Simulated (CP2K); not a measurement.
**C3H6F2 (1,3-difluoropropane) at SVWN5/cc-pVDZ**

Aim: the vertical singlet–triplet gap of C3H6F2 (1,3-difluoropropane) at SVWN5/cc-pVDZ, from 2 runs. 

The calculation is run with CP2K 2026.2.

3 further runs of the same task are left out: 2 that didn't finish, 1 set aside as unsound or not needed.

## 1. The system as given

C3H6F2: 11 atoms, total charge 0, spin state singlet. SMILES: `FCCCF`. Geometry: relaxed at PBE0-D4/def2-TZVP. This is one conformer, not always the lowest.

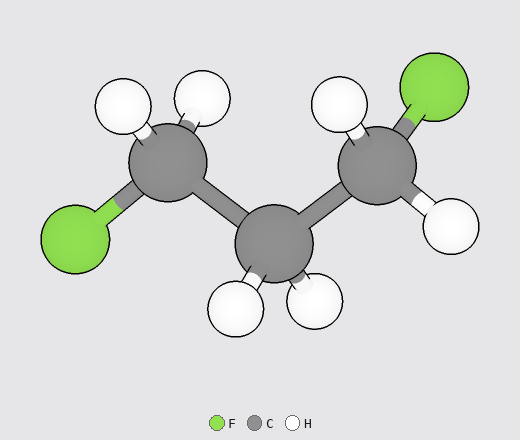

Viewed from a chosen angle; fluorine green, carbon grey, hydrogen white.

## 2. A single-point energy at SVWN5/cc-pVDZ

The input, qs.inp:

```
&global
 project_name qs
 run_type ENERGY
 print_level MEDIUM
&end global

&force_eval
 method QUICKSTEP
 &dft
  basis_set_file_name ./cc_pvdz.basis
  potential_file_name POTENTIAL
  &qs
   method GAPW
   eps_default 1.0E-10
  &end qs
  &mgrid
   cutoff 280
   rel_cutoff 50
   ngrids 4
  &end mgrid
  &poisson
   periodic NONE
   poisson_solver MULTIPOLE
  &end poisson
  &scf
   scf_guess ATOMIC
   eps_scf 1.0E-07
   max_scf 40
   &ot
    minimizer CG
    preconditioner FULL_SINGLE_INVERSE
   &end ot
   &outer_scf
    eps_scf 1.0E-07
    max_scf 10
   &end outer_scf
  &end scf
  &xc
   &xc_functional
    &lda_x
    &end lda_x
    &lda_c_vwn
    &end lda_c_vwn
   &end xc_functional
  &end xc
  &print
   &moments
    periodic F
    reference COM
    max_moment 1
   &end moments
   &mo_cubes
    nlumo 3
    nhomo -1
    write_cube F
   &end mo_cubes
   &lowdin ON
   &end lowdin
   &hirshfeld OFF
   &end hirshfeld
   &mo_molden ON
    ndigits 8
    nlumo 3
   &end mo_molden
  &end print
 &end dft
 &subsys
  &cell
   abc 10.9 10.6 9.9
   periodic NONE
  &end cell
  &coord
   UNIT bohr
   F     -3.7121780     2.7074106    -0.2023897
   C     -1.3517211     1.8910489     0.5680517
   C     -0.7086473    -0.5646502    -0.7328358
   C      1.8283100    -1.5839684     0.0655735
   F      3.7333429     0.0759670    -0.6258773
   H     -1.4069011     1.6540773     2.6240737
   H      0.0151178     3.3671140     0.1022342
   H     -0.7335917    -0.2915847    -2.7809210
   H     -2.1506973    -1.9770315    -0.2779787
   H      1.9392369    -1.8294439     2.1180050
   H      2.2174046    -3.3977276    -0.8426289
  &end coord
  &topology
   &center_coordinates
   &end center_coordinates
  &end topology
  &kind F
   basis_set cc-pVDZ
   potential ALL
   lebedev_grid 194
   radial_grid 100
  &end kind
  &kind C
   basis_set cc-pVDZ
   potential ALL
   lebedev_grid 194
   radial_grid 100
  &end kind
  &kind H
   basis_set cc-pVDZ
   potential ALL
   lebedev_grid 194
   radial_grid 100
  &end kind
 &end subsys
&end force_eval
```

Command:

```console
OMP_NUM_THREADS=1 cp2k.psmp -i qs.inp -o qs.out
```

The log of the run:

```text
CP2K| version string:                                       CP2K version 2026.2
 CP2K| Input file name                                                    qs.inp

 GLOBAL| Basis set file name                                     ./cc_pvdz.basis
 GLOBAL| Potential file name                                           POTENTIAL
 GLOBAL| Coordinate file name                                      __STD_INPUT__
 GLOBAL| Method name                                                        CP2K
 GLOBAL| Project name                                                         qs
 GLOBAL| Run type                                                         ENERGY
 GLOBAL| FFT library                                                       FFTW3
 GLOBAL| Diagonalization library                                       ScaLAPACK
 GLOBAL| Global print level                                               MEDIUM
 GLOBAL| Total number of message passing processes                             1
 GLOBAL| Number of threads for this process                                    1
 GLOBAL| CPU model name                                                  UNKNOWN

 CELL| Volume [angstrom^3]:                                          1143.846000
 CELL| Vector a [angstrom]:      10.900     0.000     0.000   |a| =    10.900000
 CELL| Vector b [angstrom]:       0.000    10.600     0.000   |b| =    10.600000
 CELL| Vector c [angstrom]:       0.000     0.000     9.900   |c| =     9.900000
 CELL| Angle (b,c), alpha [degree]:                                    90.000000
 CELL| Angle (a,c), beta  [degree]:                                    90.000000
 CELL| Angle (a,b), gamma [degree]:                                    90.000000
 CELL| Numerically orthorhombic:                                             YES
 CELL| Periodicity                                                          NONE

 GENERATE|  Preliminary Number of Bonds generated:                             0
 GENERATE|  Achieved consistency in connectivity generation.

 PW_GRID| Information for grid number                                          1
 PW_GRID| Cutoff [a.u.]                                                     26.8
 PW_GRID| spherical cutoff:                                                   NO
 PW_GRID|   Bounds   1              0      49                Points:          50
 PW_GRID|   Bounds   2              0      49                Points:          50
 PW_GRID|   Bounds   3              0      49                Points:          50
 PW_GRID| Volume element (a.u.^3)  0.6175E-01     Volume (a.u.^3)      7719.0555
 PW_GRID| Grid span                                                    HALFSPACE

 DFT| Spin restricted Kohn-Sham (RKS) calculation                            RKS
 DFT| Multiplicity                                                             1
 DFT| Number of spin states                                                    1
 DFT| Charge                                                                   0
 DFT| Self-interaction correction (SIC)                                       NO
 DFT| Cutoffs: density                                              1.000000E-10
 DFT|          gradient                                             1.000000E-10
 DFT|          tau                                                  1.000000E-10
 DFT|          cutoff_smoothing_range                               0.000000E+00
 DFT| XC density smoothing                                                  NONE
 DFT| XC derivatives                                                          PW

 FUNCTIONAL| LDA_X:
 FUNCTIONAL| {scale=1.000, spin-unpolarized}
 FUNCTIONAL| LDA_C_VWN:
 FUNCTIONAL| {scale=1.000, spin-unpolarized}

 QS| Method:                                                                GAPW
 QS| Density plane wave grid type                        NON-SPHERICAL FULLSPACE
 QS| Number of grid levels:                                                    4
 QS| Density cutoff [a.u.]:                                                140.0
 QS| Multi grid cutoff [a.u.]: 1) grid level                               140.0
 QS|                           2) grid level                                46.7
 QS|                           3) grid level                                15.6
 QS|                           4) grid level                                 5.2
 QS| Grid level progression factor:                                          3.0
 QS| Relative density cutoff [a.u.]:                                        25.0
 QS| Interaction thresholds: eps_pgf_orb:                                1.0E-05
 QS|                         eps_filter_matrix:                          0.0E+00
 QS|                         eps_core_charge:                            1.0E-12
 QS|                         eps_rho_gspace:                             1.0E-10
 QS|                         eps_rho_rspace:                             1.0E-10
 QS|                         eps_gvg_rspace:                             1.0E-05
 QS|                         eps_ppl:                                    1.0E-02
 QS|                         eps_ppnl:                                   1.0E-07
 QS| GAPW|      One center basis from orbital basis primitives
 QS| GAPW|                   eps_fit:                                    1.0E-04
 QS| GAPW|                   eps_iso:                                    1.0E-12
 QS| GAPW|                   eps_svd:                                    1.0E-08
 QS| GAPW|                   eps_cpc:                                    1.0E-10
 QS| GAPW|   atom-r-grid: quadrature:                                     GC_LOG
 QS| GAPW|      atom-s-grid:  max l :                                          4
[... 217 lines left out ...]
                                   Potential Energy ::         -198.102075923581
[... 33 lines left out ...]
 Energy components [Hartree]           Total Energy ::          -37.411395536837
[... 5 lines left out ...]
                                          XC Energy ::           -4.756770713918
[... 29 lines left out ...]
                                     Kinetic Energy ::            0.430574518289
[... 34 lines left out ...]
  Step     Update method      Time    Convergence         Total energy    Change
[... 9 lines left out ...]
  Decoupling Energy:                                               0.0005451105
[... 9 lines left out ...]
  Decoupling Energy:                                               0.0001148019
[... 9 lines left out ...]
  Decoupling Energy:                                               0.0000286545
[... 9 lines left out ...]
  Decoupling Energy:                                              -0.0000533904
[... 9 lines left out ...]
  Decoupling Energy:                                              -0.0000534956
[... 9 lines left out ...]
  Decoupling Energy:                                              -0.0000367601
[... 9 lines left out ...]
  Decoupling Energy:                                              -0.0000144124
[... 9 lines left out ...]
  Decoupling Energy:                                              -0.0000102920
[... 9 lines left out ...]
  Decoupling Energy:                                              -0.0000118555
[... 9 lines left out ...]
  Decoupling Energy:                                              -0.0000143543
[... 9 lines left out ...]
  Decoupling Energy:                                              -0.0000142885
[... 9 lines left out ...]
  Decoupling Energy:                                              -0.0000131659
[... 9 lines left out ...]
  Decoupling Energy:                                              -0.0000128636
[... 9 lines left out ...]
  Decoupling Energy:                                              -0.0000130161
[... 9 lines left out ...]
  Decoupling Energy:                                              -0.0000131006
[... 21 lines left out ...]
  Core Hamiltonian energy:                                    -28.36808529404519
[... 20 lines left out ...]
  Step     Update method      Time    Convergence         Total energy    Change
[... 9 lines left out ...]
  Decoupling Energy:                                              -0.0000133051
[... 9 lines left out ...]
  Decoupling Energy:                                              -0.0000132860
[... 9 lines left out ...]
  Decoupling Energy:                                              -0.0000132915
[... 9 lines left out ...]
  Decoupling Energy:                                              -0.0000133014
[... 9 lines left out ...]
  Decoupling Energy:                                              -0.0000133053
[... 9 lines left out ...]
  Decoupling Energy:                                              -0.0000133062
[... 9 lines left out ...]
  Decoupling Energy:                                              -0.0000133057
[... 9 lines left out ...]
  Decoupling Energy:                                              -0.0000133040
[... 9 lines left out ...]
  Decoupling Energy:                                              -0.0000133036
[... 9 lines left out ...]
  Decoupling Energy:                                              -0.0000133031
[... 9 lines left out ...]
  Decoupling Energy:                                              -0.0000133030
[... 9 lines left out ...]
  Decoupling Energy:                                              -0.0000133030
[... 9 lines left out ...]
  Decoupling Energy:                                              -0.0000133030
[... 9 lines left out ...]
  Decoupling Energy:                                              -0.0000133029
[... 9 lines left out ...]
  Decoupling Energy:                                              -0.0000133029
    38 OT CG       0.66E-02    0.7     0.00000009      -315.2219574546 -2.27E-13

  *** SCF run converged in    38 steps ***

  Electronic density on regular grids:        -30.2119347242       11.7880652758
  Core density on regular grids:               42.0000000000        0.0000000000
  Hard and soft densities (Lebedev):          -66.0513434266      -54.2632317384
  Total Rho_soft + Rho1_hard - Rho1_soft      -42.0000464124
  Total charge density (r-space):              -0.0000464124
  Total Rho_soft + Rho0_soft (g-space):        -0.0000465136

  Overlap energy of the core charge distribution:               0.00000492701392
  Self energy of the core charge distribution:               -304.92786297996633
  Core Hamiltonian energy:                                    -28.37056387278887
  Hartree energy:                                              78.41562469906496
  Exchange-correlation energy:                                -14.36561786559104

  GAPW| Exc from hard and soft atomic rho1:                   -22.67907870793224
  GAPW| local Eh = 1 center integrals:                        -23.29446365435945

  Total energy:                                              -315.22195745455906

  outer SCF iter =    2 RMS gradient =   0.92E-07 energy =       -315.2219574546
  outer SCF loop converged in   2 iterations or  154 steps

  Using OT eigensolver for additional unoccupied orbitals spin            1
  Lowest Eigenvalues of the unoccupied subspace spin            1
 -----------------------------------------------------
 OT| Eigensolver reached convergence in 107 iterations
       0.02765961      0.05087536      0.06479597

 MO_MOLDEN| Writing      3 unoccupied orbitals to molden file

 !-----------------------------------------------------------------------------!
                     Mulliken Population Analysis

 #  Atom  Element  Kind  Atomic population                           Net charge
       1     F        1          9.198506                             -0.198506
       2     C        2          5.887710                              0.112290
       3     C        2          6.168790                             -0.168790
[... 7 lines of this table left out ...]
      11     H        3          0.941432                              0.058568
 # Total charge                             42.000000                 -0.000000

 !-----------------------------------------------------------------------------!

 LOWDIN POPULATION ANALYSIS

 #  Atom  Element  Kind  Atomic population                           Net charge
       1     F        1          9.162835                             -0.162835
       2     C        2          6.140650                             -0.140650
       3     C        2          6.346212                             -0.346212
[... 7 lines of this table left out ...]
      11     H        3          0.840856                              0.159144
 # Total charge                             42.000000                 -0.000000

 ELECTRIC/MAGNETIC MOMENTS
  Reference Point [Bohr]             10.25713662     10.62143888      9.23304555
  Charges
    Electronic=    -42.00000000    Core=    42.00000000    Total=    -0.00000000
  Dipoles are based on the traditional operator.
  Dipole moment [Debye]
    X=  0.1949120E+00 Y= -0.1549177E+01 Z=  0.6803846E+00  Total=      1.7031918

  Eigenvalues of the occupied subspace spin            1
 ---------------------------------------------
     -24.07861303    -24.07195682     -9.85466967     -9.84646962
      -9.79058787     -1.08093616     -1.07470145     -0.72445582
      -0.61861052     -0.54755083     -0.46335852     -0.45756936
      -0.43806588     -0.42404943     -0.39984770     -0.37356168
      -0.34160248     -0.30174272     -0.28510737     -0.27562817
      -0.26891803
 Fermi Energy [eV] :   -7.317632

  Using OT eigensolver for additional unoccupied orbitals spin            1
  Lowest Eigenvalues of the unoccupied subspace spin            1
 -----------------------------------------------------
 OT| Eigensolver reached convergence in 107 iterations
       0.02765961      0.05087536      0.06479597

 HOMO - LUMO gap [eV] :    8.070288

 ENERGY| Total FORCE_EVAL ( QS ) energy [hartree]           -315.221957454559060

 MEMORY| Estimated peak process memory [MiB]                                 595

 -------------------------------------------------------------------------------
 ----                             MULTIGRID INFO                            ----
 -------------------------------------------------------------------------------
 count for grid        1:          24633          cutoff [a.u.]          140.00
 count for grid        2:           2645          cutoff [a.u.]           46.67
 count for grid        3:            847          cutoff [a.u.]           15.56
 count for grid        4:             28          cutoff [a.u.]            5.19
 total gridlevel count  :          28153

 -------------------------------------------------------------------------------
 -                                                                             -
 -                                T I M I N G                                  -
 -                                                                             -
 -------------------------------------------------------------------------------
 SUBROUTINE                       CALLS  ASD         SELF TIME        TOTAL TIME
                                MAXIMUM       AVERAGE  MAXIMUM  AVERAGE  MAXIMUM
 CP2K                                 1  1.0    0.017    0.017   85.125   85.125
 qs_energies                          1  2.0    0.000    0.000   84.785   84.785
 scf_env_do_scf                       1  3.0    0.000    0.000   83.514   83.514
 scf_env_do_scf_inner_loop          154  4.0    0.013    0.013   82.391   82.391
 qs_ks_update_qs_env                156  5.0    0.001    0.001   63.466   63.466
 rebuild_ks_matrix                  154  6.0    0.000    0.000   63.455   63.455
 qs_ks_build_kohn_sham_matrix       154  7.0    0.023    0.023   63.454   63.454
 xc_functional_eval                7084 10.0    0.025    0.025   32.642   32.642
 libxc_lda_eval                    7084 11.0   32.600   32.600   32.617   32.617
 fft_wrap_pw1pw2                   1319  9.0    0.021    0.021   26.743   26.743
 fft_wrap_pw1pw2_140                620 10.0    0.179    0.179   25.111   25.111
 qs_vxc_create                      154  8.0    0.003    0.003   23.058   23.058
 xc_rho_set_and_dset_create         154 10.0    0.010    0.010   22.378   22.378
 qs_rho_update_rho_low              155  5.0    0.002    0.002   19.302   19.302
 calculate_rho_elec                 155  6.0    0.633    0.633   19.102   19.102
 -------------------------------------------------------------------------------

 -------------------------------------------------------------------------------
```

It took 86 s on 1 thread of Arm Neoverse V1, shared host; peak memory 0.58 GiB.

[end of part 1 of 2]
